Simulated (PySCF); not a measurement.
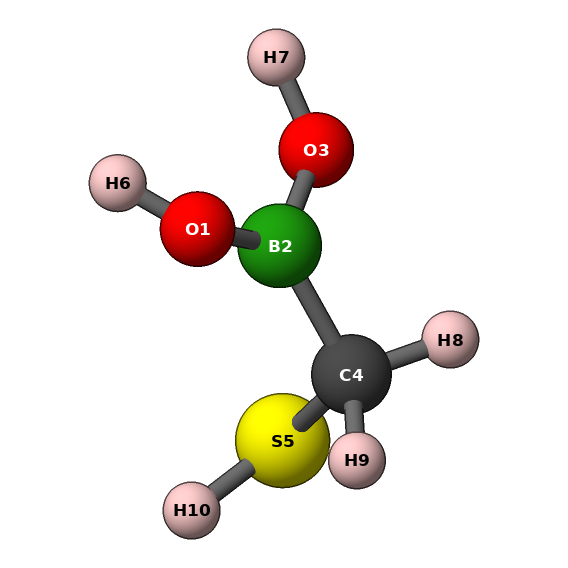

The questions are on isotropic NMR shieldings of the H atoms. Geometry: a frame of a GFN2-xTB molecular-dynamics simulation, not a minimum. Method: GIAO PBE0/pcSseg-1 NMR shielding, non-relativistic, gas phase (PySCF 2.14.0).

Question: Which H atom is the most shielded (lowest chemical shift)?

Answer: H10 (30.82 ppm).

Question: Which H atom is the least shielded (highest chemical shift)?

Answer: H7 (25.68 ppm).

Question: How wide is the range of H shifts?

Answer: 5.14 ppm.

List the isotropic NMR shieldings of the H atoms.

```json
{"atom": "H6", "σ (ppm)": "27.97"}
{"atom": "H7", "σ (ppm)": "25.68"}
{"atom": "H8", "σ (ppm)": "29.50"}
{"atom": "H9", "σ (ppm)": "29.11"}
{"atom": "H10", "σ (ppm)": "30.82"}
```

Cost: the PBE0/pcSseg-1 NMR shielding run behind this (10 atoms in its input) took 21 s on one thread (processor not recorded).
